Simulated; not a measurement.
# Screened interactions in ReS2 (1T sheet)

Wanted: the parameters of a Hubbard-Kanamori model for ReS2 (1T sheet).

Main program and level: unnamed code; non-magnetic PBE, then constrained RPA, plane waves, PAW.

### Step 1. The starting structure

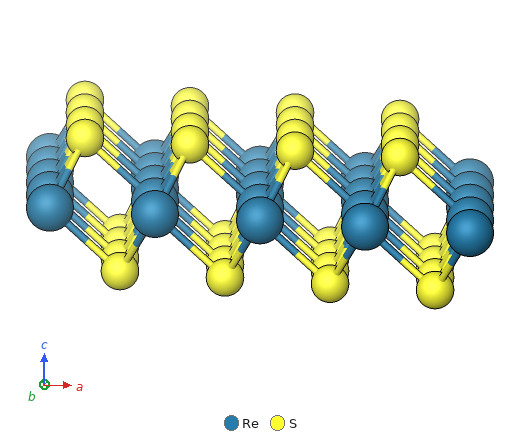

The starting structure, seen nearly edge on (rhenium blue, sulfur yellow). 4×4×1 cells are drawn. Some periodic images of atoms are drawn too.

The cell holds 3 atoms: 1 Re and 2 S. Cell: a = 3.103 Å, b = 3.103 Å, c = 29.617 Å, α = 90.0°, β = 90.0°, γ = 120.0°. Vacuum lies along c.

The structure was relaxed with PBE. The structure was generated from a model, not taken from a measurement. The runs that relaxed it are not among those shown. The program's search for lower electronic states was switched off, so nothing shows that the state found is the lowest. Spin-orbit coupling is left out unless a step names it. The default PAW set here is soft_2. Its files were made with PBE. The Coulomb interaction is cut off across the vacuum.

### Step 2. PBE bands and orbital weights

This step: DFT, PBE, plane waves, PAW.

input.yaml reads:

```yaml
crystal:
  lattice:
    - [0.0, 2.19441384, 2.19441384]
    - [2.19441384, -2.19441384, 0.0]
    - [17.09949059, 17.09949059, -17.09949059]
  atoms:
    - { symbol: Re, position: [0.0, 0.0, 0.3192165679] }
    - { symbol: S, position: [0.3333333333, 0.6666666667, 0.3742460389] }
    - { symbol: S, position: [0.6666666667, 0.3333333333, 0.2641870969] }
  periodic: [true, true, false]
kpoints:
  mp_grid: { grid: [12, 12, 1] }
  band_path:
    path:
      - [0.0, 0.0, 0.0]
      - [0.5, 0.0, 0.0]
      - [0.33333333, 0.33333333, 0.0]
      - [0.0, 0.0, 0.0]
    npoints: 10
hamiltonian:
  xc: pbe
scf:
  occupations: { method: gaussian, width: 0.08 }
  n_extra_bands: 19
  max_iter: 150
  lower_state_search: "off"
output:
  eigenvalues: true
  forces: true
  stress: true
  fatbands: true
  write_density: true
  write_potential: true
  elf: true
  volumetric_format: npy
```

Launch:

```sh
dft run input.yaml --threads 8 --pin off --max-ram 14745MiB --backend cpu --events-out ev --progress --plain --runs-dir out
```

Numbers of over 12 decimals in the logs are rounded to 6 here.

Log:

```text
scf.n_extra_bands = 19 over 14 filled bands (N_el = 27.0): the run solves 33 bands
Engine: dft, aarch64-unknown-linux-gnu
Pseudopotentials: kind: paw
Pseudopotential: Re, paw, valence charge 15, recommended cutoff 420 eV (normal), Re.paw
Pseudopotential: S, paw, valence charge 6, recommended cutoff 420 eV (normal), S.paw
Functional definition: PBE
  parameter kappa = 0.804
  parameter beta = 0.066725
  exchange = pbe_x(kappa = kappa, mu = beta*pi^2/3)
  correlation = pbe_c(beta = beta)
Crystal: 3 atoms, lattice volume = 247.025 Å³
Basis set: ecut = 420 eV, 4779 PW (Γ), exchange–correlation on 48×48×400 points (8 copies of the dense FFT grid, shifted against one another)
Bands: 33, of which v1, the nominal top of the filled ones, is band 14 counted from 1 (13 counted from 0)
Symmetry: 12 space group operations
Space group: P-3m1 (ITA 164), of the structure as read, at distance tolerance 6.3e-5 Å
k-points: 19 of 144
Non-local potential: Re, projectors of the file, l = 0: 3, l = 1: 2, l = 2: 2, l = 3: 1
Non-local potential: S, projectors of the file, l = 0: 2, l = 1: 2, l = 2: 2
PAW form: soft (Blöchl's): semilocal exchange-correlation on the pseudo side does not see the compensation charge
PAW one-centre angular grid: Re, 590 points (default); XC on 64 Gauss nodes
PAW one-centre angular grid: S, 110 points (default); XC on 64 Gauss nodes
Initial density: superposition of atomic densities (neutral atoms: chi_scale 0, normalization atom), corrected by the library's trained network
Initial wavefunctions: pseudopotential atomic-orbital guess
Functional: x = pbe(κ = 0.804, μ = 0.219515), c = pbe(β = 0.066725)
SCF iter   1: F=—  HF=-12672.848856 eV  |F-HF|=—  |Δ(HF+E_count)|=         —  Δρ=5.36e-3  dr2=1.97e-1  ethr=1.77e-3  ⟨swp⟩=12.7  Hψ=5536  notcnv=0  defer=141
preconditioner: auto → LDOS  [metal: Δε(μ)=0.058 eV  Ē_g=14.103 eV  σ=0.080 eV  W_gap=0.36  n_scr=16 (ndim 8)  ℏωp=10.3 eV  f_vac=0.755  D(μ)=2.10/eV (n_scr^D=10)  β→1.0]
SCF iter   2: F=—  HF=-12672.824175 eV  |F-HF|=—  |Δ(HF+E_count)|=   2.47e-2  Δρ=1.55e-3  dr2=3.03e-3  ethr=7.30e-4  ⟨swp⟩=2.5  Hψ=940  notcnv=0  defer=249
SCF iter   3: F=—  HF=-12672.826155 eV  |F-HF|=—  |Δ(HF+E_count)|=   1.98e-3  Δρ=4.40e-4  dr2=1.16e-3  ethr=1.12e-5  ⟨swp⟩=3.5  Hψ=948  notcnv=0  defer=249
SCF iter   4: F=—  HF=-12672.825938 eV  |F-HF|=—  |Δ(HF+E_count)|=   2.18e-4  Δρ=1.71e-4  dr2=8.28e-5  ethr=4.29e-6  ⟨swp⟩=3.1  Hψ=793  notcnv=0  defer=249
SCF iter   5: F=—  HF=-12672.825922 eV  |F-HF|=—  |Δ(HF+E_count)|=   1.56e-5  Δρ=3.34e-5  dr2=2.70e-6  ethr=3.07e-7  ⟨swp⟩=3.4  Hψ=881  notcnv=0  defer=249
SCF iter   6: F=-12672.825923 eV  HF=-12672.825923 eV  |F-HF|=1.37e-7  |Δ(HF+E_count)|=   1.09e-6  Δρ=5.87e-6  dr2=7.87e-8  ethr=3.70e-10  ⟨swp⟩=31.2  Hψ=9379  notcnv=0
SCF 1 converged in 6 iterations: F = -12672.825923 eV  dr2 = 7.87e-8
  greatest PAW one-centre occupation: 1.000 electrons in one spin orbital (limit 2), on the Re atom at site 0 (counted from 0), in its partial waves of l = 0
NSCF: frozen V_eff on 31 k-points
WARN: The input density's exchange-correlation potential varies sharply where the density is thin. Do not read a vacuum level from v_tot or v_xc, or from such a field of the output density. On a cell that repeats whose density bears no net charge and no dipole along the vacuum's axis use v_es (v_loc + v_h of the components); under efield.dipole_correction with no amplitude use v_es + v_field, which holds any external [...]
SCF converged after 6 iterations
Free energy (F): -12672.825923 eV
Harris-Foulkes:  -12672.825923 eV  (|F-HF|=1.37e-7)
Internal energy: -12672.818652 eV  (E = F + TS)
E sigma→0 (E₀):  -12672.822287 eV
Entropy (-TS):   -0.007272 eV (-2.424 meV/atom)
Fermi energy:    -5.026337 eV
--- Per-component energies (eV) ---
  E_band       = -670.518905
  E_kinetic    = 753.220909
  E_local      = -48982.932693  (includes V_loc(G=0)·N_el)
  E_nonlocal   = 106.700902
  E_hartree    = 24041.443042
  E_xc         = -597.120977
  E_vxc        = -477.666504  (∫ρ·V_xc dr)
  E_paw        = -9859.424552  (= ΣΔE_a)
  E_vpaw       = -152.756761  (= ΣTr[D̂ρ^β])
  E_aug_tail   = -0.000071  (compensation charges beyond the density's cutoff)
  E_ewald      = 21865.294788
  E_smearing   = -0.007272  (= −TS)
  E_closure    = 0.000000  (closes the sum)
  Σ components = -12672.825923   (vs F -12672.825923, Δ=0.00e0)
--- Forces (eV/Å), atoms counted from 1 ---
  atom   1  Re    -0.00000000     0.00000000     0.00000000
  atom   2  S      0.01120960     0.01120960    -0.01120960
  atom   3  S     -0.01120960    -0.01120960     0.01120960
  max |Σ_I F_I| component: 8.67e-18 eV/Å
--- 2D stress c σ (N/m, compression-positive) ---
       -0.149064       0.074532      -0.074532
        0.074532      -0.149064      -0.074532
       -0.074532      -0.074532      -0.149064
  P = ½ c Tr σ = -0.2236 N/m
--- Band table (eV; the first three rows and the last of 19) ---
  k-point 0: bands = [... 10 lower, -6.9473, -6.5717, -6.5717, -5.1116, -5.1116, -2.0021, -2.0021, -0.7059 (-0.7072°), ... 15 higher]
  k-point 1: bands = [... 10 lower, -7.1403, -6.8369, -6.8208, -5.1717, -4.8873, -2.4018, -2.0658, -0.5150 (-0.5167°), ... 15 higher]
  k-point 2: bands = [... 10 lower, -7.6803, -7.2239, -6.9279, -5.1771, -4.5956, -2.9509, -2.1383, -0.0587 (-0.0606°), ... 15 higher]
  k-point 18: bands = [... 10 lower, -9.4417, -9.3272, -5.1310, -5.1310, -4.6984, -2.0829, -2.0829, 0.1711, ... 15 higher]
  ° read free of the cell's end (the report's vacuum.weakly_bound_levels)
```

Run time: 3.3 s. Hardware: 8 threads of Arm Neoverse V2, shared host; peak memory 0.75 GiB.

Electronic bands along the path, in eV, zero at the Fermi level:

| point | band 11 | band 12 | band 13 | band 14 | band 15 | band 16 | band 17 | band 18 |
| --- | --- | --- | --- | --- | --- | --- | --- | --- |
| Γ | -1.92 | -1.55 | -1.55 | -0.09 | -0.09 | 3.02 | 3.02 | 4.32 |
| M | -3.25 | -2.97 | -1.67 | 0.80 | 1.40 | 3.12 | 3.57 | 4.50 |
| K | -4.42 | -4.30 | -0.10 | -0.10 | 0.33 | 2.94 | 2.94 | 5.20 |
| Γ | -1.92 | -1.55 | -1.55 | -0.09 | -0.09 | 3.02 | 3.02 | 4.32 |

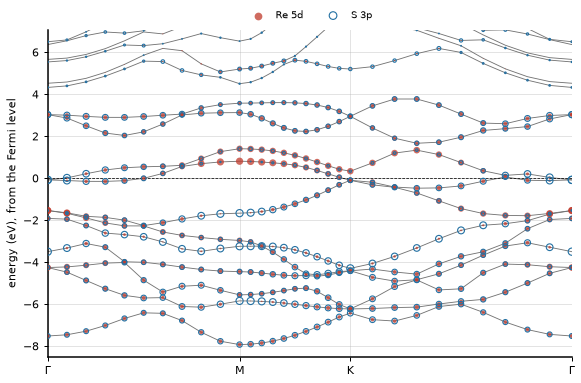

Electronic bands along the path; dots are coloured as in the legend, and their area grows with the weight.

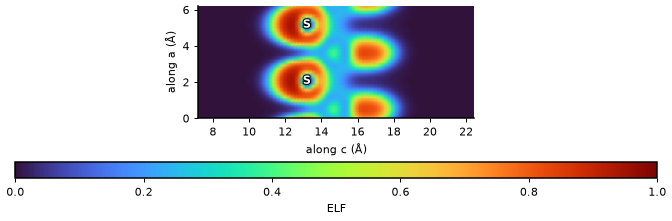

ELF in the ca plane at fractional y = 0.333, with atoms of S within 0.2 Å of it. It is the smooth field of the valence electrons, not physical close to the nuclei. The far vacuum is left out of the map.

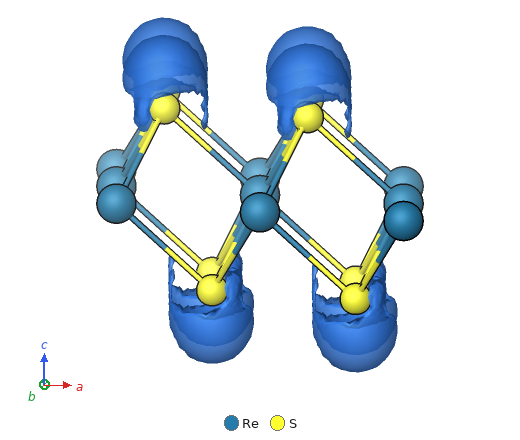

Surface of ELF = 0.85. 2×2×1 cells are drawn.

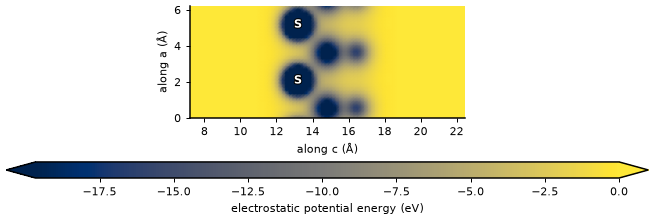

Electrostatic potential energy in the ca plane at fractional y = 0.333, with atoms of S within 0.2 Å of it. With pseudopotentials it is smooth inside the atoms' cores, unlike the true potential. The far vacuum is left out of the map.

### Step 3. Constrained RPA: Re t2g + anion p, bands v8 to c1, 6×6×1 mesh, medium accuracy

Constrained RPA screens the interaction with every transition except those inside the target bands, which a later many-body model would treat itself.

This step: constrained RPA on PBE, plane waves, PAW.

input.yaml, the sections that differ from step 2:

```yaml
kpoints:
  mp_grid: { grid: [12, 12, 1] }
output:
  crpa:
    kmesh: [6, 6, 1]
    target_bands: [v8, c1]
    projections:
      - { species: Re, l: d, shell: 5, orbitals: [dxz, dyz, dxy] }
      - { species: S, l: p, shell: 3 }
  local_orbitals:
    kmesh: [12, 12, 1]
    orbitals:
      - { species: Re, l: d, shell: 5, orbitals: [dxz, dyz, dxy] }
      - { species: S, l: p, shell: 3 }
    window: { bands: [v8, c1] }
    seedname: lo
# crystal, hamiltonian, scf: as in step 2
```

Log:

```text
[...]
Crystal: 3 atoms, lattice volume = 247.025 Å³
Basis set: ecut = 420 eV, 4779 PW (Γ)
Bands: 33, of which v1, the nominal top of the filled ones, is band 14 counted from 1 (13 counted from 0)
Symmetry: 12 space group operations
[...]
k-points: 19 of 144
[...]
SCF iter   1: F=—  HF=-12672.848960 eV  |F-HF|=—  |Δ(HF+E_count)|=         —  Δρ=5.36e-3  dr2=1.97e-1  ethr=1.77e-3  ⟨swp⟩=12.7  Hψ=5534  notcnv=0  defer=140
[...]
SCF iter   6: F=-12672.826020 eV  HF=-12672.826020 eV  |F-HF|=3.48e-8  |Δ(HF+E_count)|=   8.98e-7  Δρ=5.86e-6  dr2=7.77e-8  ethr=3.70e-10  ⟨swp⟩=19.0  Hψ=6652  notcnv=0
SCF 1 converged in 6 iterations: F = -12672.826020 eV  dr2 = 7.77e-8
[...]
NSCF: frozen V_eff on 22 k-points
[...]
cRPA screening: q 1/36
cRPA screening: q 2/36
cRPA screening: q 6/36 (q-point 3)
cRPA screening: q 10/36 (q-point 4)
cRPA screening: q 12/36 (q-point 8)
cRPA screening: q 14/36 (q-point 9)
cRPA screening: q 18/36 (q-point 10)
cRPA screening: q 22/36 (q-point 11)
cRPA screening: q 26/36 (q-point 12)
cRPA screening: q 28/36 (q-point 15)
cRPA screening: q 30/36 (q-point 16)
cRPA screening: q 34/36 (q-point 17)
cRPA screening: q 36/36 (q-point 22)
SCF converged after 6 iterations
Free energy (F): -12672.826020 eV
[...]
Internal energy: -12672.818748 eV  (E = F + TS)
E sigma→0 (E₀):  -12672.822384 eV
Entropy (-TS):   -0.007272 eV (-2.424 meV/atom)
Fermi energy:    -5.026326 eV
[...]
--- Band table (eV; the first three rows and the last of 19) ---
  k-point 0: bands = [... 10 lower, -6.9473, -6.5717, -6.5717, -5.1116, -5.1116, -2.0021, -2.0021, -0.7051, ... 15 higher]
  k-point 1: bands = [... 10 lower, -7.1403, -6.8368, -6.8208, -5.1717, -4.8873, -2.4017, -2.0658, -0.5145, ... 15 higher]
  k-point 2: bands = [... 10 lower, -7.6803, -7.2239, -6.9279, -5.1771, -4.5956, -2.9508, -2.1383, -0.0584, ... 15 higher]
  k-point 18: bands = [... 10 lower, -9.4417, -9.3272, -5.1310, -5.1310, -4.6984, -2.0829, -2.0829, 0.1710, ... 15 higher]
  the weakly bound empty levels are not read free of the cell's end (no_gap_told)
--- cRPA (band scheme, projected local orbitals): target bands 7..15 (1-based), 9 Wannier function(s), 6×6×1 mesh, 30 bands' worth read of 35 solved, ecut_chi 136.0 eV, v(q+G=0) probe_charge, pair densities all_electron ---
  χ-basis size per q: N_G = 819..915
  window electrons = 15.0000, filled by tetrahedron_uncorrected; constrained ε̄⁻¹(q = 0, 0) head = 0.591237; min gauge Gram eig = 0.3055
  Kanamori averages over each shell's own Wannier functions (sites counted from 0, functions from 1):
  Each shell's averages of U are screened by what lies outside the whole window alone: parameters of one model of all the shells.
    Site 0, 5D, 3 of 5 d orbitals (Wannier functions 1, 2, 3; wannier90's mr 2, 3, 5):
      screened: U = 3.9818 eV, U' = 3.1579 eV, J = 0.3857 eV
      screened, to within: U = 6.2e-3 eV, U' = 6.2e-3 eV, J = 5.9e-4 eV
      bare: V = 13.1875 eV, V' = 12.0507 eV, J = 0.5359 eV
    Site 1, 3P, 3 of 3 p orbitals (Wannier functions 4, 5, 6; wannier90's mr 1, 2, 3):
      screened: U = 3.8634 eV, U' = 2.9692 eV, J = 0.3405 eV
      screened, to within: U = 6.1e-3 eV, U' = 6.1e-3 eV, J = 6.7e-4 eV
      bare: V = 11.4448 eV, V' = 9.9073 eV, J = 0.5660 eV
    Site 2, 3P, 3 of 3 p orbitals (Wannier functions 7, 8, 9; wannier90's mr 1, 2, 3):
      screened: U = 3.8634 eV, U' = 2.9692 eV, J = 0.3405 eV
      screened, to within: U = 6.1e-3 eV, U' = 6.1e-3 eV, J = 6.7e-4 eV
      bare: V = 11.4448 eV, V' = 9.9073 eV, J = 0.5660 eV
  Hermiticity witness max|P − P†| over intra, direct and exchange elements: 1.24e-14 eV (screened), 8.90e-16 eV (bare)
  Reality witness max|Im| over intra, direct and exchange elements: 6.30e-12 eV (screened), 1.77e-11 eV (bare)
```

The job ended after 93 s (8 threads; peak memory 2.4 GiB; 11 min of CPU time).

Numbers from this step:

| Quantity | Value |
| --- | --- |
| U | 3.982 eV |
| U prime (inter-orbital) | 3.158 eV |
| J | 0.3857 eV |
| bare V | 13.19 eV |
| bare J | 0.5359 eV |
| stated bound on U | 0.006152 eV |
| U over bare V | 0.3019 |
| electrons in the window | 15.00 |
| head of the constrained inverse dielectric matrix | 0.5912 |
| least eigenvalue of the projection's overlap | 0.3055 |
| target functions | 9 |
| bands in the sums | 30 |
| r.m.s. miss of the model bands | 0.001866 eV |
| width of the target bands | 9.332 eV |
| weight of the projected orbitals in the window | 0.9356 |

On the Re t2g shell, screening brings the on-site interaction from 13.2 eV down to U = 3.98 eV.

Kanamori averages over each shell's functions. Crpa shells, by row:

| site | element | shell | orbitals | U (eV) | U' (eV) | J (eV) | bare V (eV) | bare V' (eV) | bare J (eV) | bound on U (eV) |
| --- | --- | --- | --- | --- | --- | --- | --- | --- | --- | --- |
| 1 | Re | 5D | 3 | 3.982 | 3.158 | 0.3857 | 13.19 | 12.05 | 0.5359 | 0.006152 |
| 2 | S | 3P | 3 | 3.863 | 2.969 | 0.3405 | 11.44 | 9.907 | 0.566 | 0.006041 |
| 3 | S | 3P | 3 | 3.863 | 2.969 | 0.3405 | 11.44 | 9.907 | 0.566 | 0.006041 |

Density-density elements U_iijj, eV. U matrix, by row:

| orbital | Re1 dxz | Re1 dyz | Re1 dxy | S2 pz | S2 px | S2 py | S3 pz | S3 px | S3 py |
| --- | --- | --- | --- | --- | --- | --- | --- | --- | --- |
| Re1 dxz | 3.982 | 3.158 | 3.158 | 1.775 | 2.234 | 1.721 | 2.234 | 1.775 | 1.721 |
| Re1 dyz | 3.158 | 3.982 | 3.158 | 1.606 | 1.936 | 1.606 | 2.234 | 1.721 | 1.775 |
| Re1 dxy | 3.158 | 3.158 | 3.982 | 1.721 | 2.234 | 1.775 | 1.936 | 1.606 | 1.606 |
| S2 pz | 1.775 | 1.606 | 1.721 | 3.863 | 2.969 | 2.969 | 1.522 | 1.593 | 1.44 |
| S2 px | 2.234 | 1.936 | 2.234 | 2.969 | 3.863 | 2.969 | 1.593 | 1.522 | 1.44 |
| S2 py | 1.721 | 1.606 | 1.775 | 2.969 | 2.969 | 3.863 | 1.44 | 1.44 | 1.367 |
| S3 pz | 2.234 | 2.234 | 1.936 | 1.522 | 1.593 | 1.44 | 3.863 | 2.969 | 2.969 |
| S3 px | 1.775 | 1.721 | 1.606 | 1.593 | 1.522 | 1.44 | 2.969 | 3.863 | 2.969 |
| S3 py | 1.721 | 1.775 | 1.606 | 1.44 | 1.44 | 1.367 | 2.969 | 2.969 | 3.863 |

Exchange elements U_ijji, eV. J matrix, by row:

| orbital | Re1 dxz | Re1 dyz | Re1 dxy | S2 pz | S2 px | S2 py | S3 pz | S3 px | S3 py |
| --- | --- | --- | --- | --- | --- | --- | --- | --- | --- |
| Re1 dxz | - | 0.386 | 0.386 | 0.04 | 0.154 | 0.008 | 0.154 | 0.04 | 0.008 |
| Re1 dyz | 0.386 | - | 0.386 | 0.004 | 0.049 | 0.004 | 0.154 | 0.008 | 0.04 |
| Re1 dxy | 0.386 | 0.386 | - | 0.008 | 0.154 | 0.04 | 0.049 | 0.004 | 0.004 |
| S2 pz | 0.04 | 0.004 | 0.008 | - | 0.34 | 0.34 | 0.003 | 0.015 | 0.001 |
| S2 px | 0.154 | 0.049 | 0.154 | 0.34 | - | 0.34 | 0.015 | 0.003 | 0.001 |
| S2 py | 0.008 | 0.004 | 0.04 | 0.34 | 0.34 | - | 0.001 | 0.001 | 0.001 |
| S3 pz | 0.154 | 0.154 | 0.049 | 0.003 | 0.015 | 0.001 | - | 0.34 | 0.34 |
| S3 px | 0.04 | 0.008 | 0.004 | 0.015 | 0.003 | 0.001 | 0.34 | - | 0.34 |
| S3 py | 0.008 | 0.04 | 0.004 | 0.001 | 0.001 | 0.001 | 0.34 | 0.34 | - |

Projected local orbitals of the target window. The electronic bands at the labelled points (eV, zero at the Fermi level; # counts the bands kept):

| point | #5 | #6 | #7 | #8 | #9 |
| --- | --- | --- | --- | --- | --- |
| Γ | -1.92 | -1.55 | -1.55 | -0.09 | -0.09 |
| M | -3.25 | -2.97 | -1.67 | 0.80 | 1.40 |
| K | -4.42 | -4.30 | -0.10 | -0.10 | 0.33 |
| Γ | -1.92 | -1.55 | -1.55 | -0.09 | -0.09 |

The same for Kohn-Sham, solved directly:

| point | #5 | #6 | #7 | #8 | #9 |
| --- | --- | --- | --- | --- | --- |
| Γ | -1.92 | -1.55 | -1.55 | -0.09 | -0.09 |
| M | -3.25 | -2.97 | -1.67 | 0.80 | 1.40 |
| K | -4.42 | -4.30 | -0.10 | -0.10 | 0.33 |
| Γ | -1.92 | -1.55 | -1.55 | -0.09 | -0.09 |

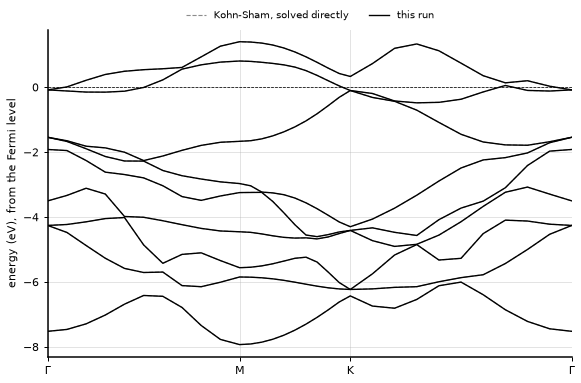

Electronic bands along the path; dashed: Kohn-Sham, solved directly.

Onsite levels, by row:

| orbital | level less Fermi level (eV) |
| --- | --- |
| Re1 dxz | -1.996 |
| Re1 dyz | -1.996 |
| Re1 dxy | -1.996 |
| S2 pz | -3.839 |
| S2 px | -3.839 |
| S2 py | -3.839 |
| S3 pz | -3.839 |
| S3 px | -3.839 |
| S3 py | -3.839 |

Largest distinct elements between sites. Hoppings, by row:

| from | to | cell | distance (Å) | t (eV) |
| --- | --- | --- | --- | --- |
| S3 px | Re1 dxz | 0 0 0 | 2.422 | -1.111 |
| S3 pz | S2 pz | -1 -1 0 | 4.844 | 1.013 |
| Re1 dxy | Re1 dxy | 0 -1 0 | 3.103 | -0.863 |
| S2 pz | S2 px | -1 -1 0 | 3.103 | 0.3444 |
| S2 px | S2 px | 0 -1 0 | 3.103 | 0.325 |
| Re1 dxz | Re1 dyz | 0 -1 0 | 3.103 | -0.3088 |
| S3 py | S2 py | 1 0 0 | 3.72 | 0.2672 |
| S2 px | S2 py | 0 -1 0 | 3.103 | -0.244 |
| Re1 dyz | Re1 dyz | 0 -1 0 | 3.103 | 0.226 |
| S3 px | Re1 dxz | 1 1 0 | 2.422 | 0.1677 |
| S2 py | S3 px | -1 0 0 | 3.72 | -0.1613 |
| S3 pz | S3 pz | 0 1 0 | 3.103 | -0.1114 |

[end of part 1 of 2]

[Paths, hosts, dates, memory and timing lines, banners, echoed tables and standing remarks are left out of the program output.]

[Logs are printed without paths, hosts, clocks, repeated set-up lines and the standing remarks that a program may print on its own settings, such as how far it seeks lower states.]

[Runs of the session that timed out or met a known fault of the program may be left out.]

[Hosts, paths, dates, database ids (printed as entryN), source tags and the programs' standing remarks are cut or masked in the printed files.]
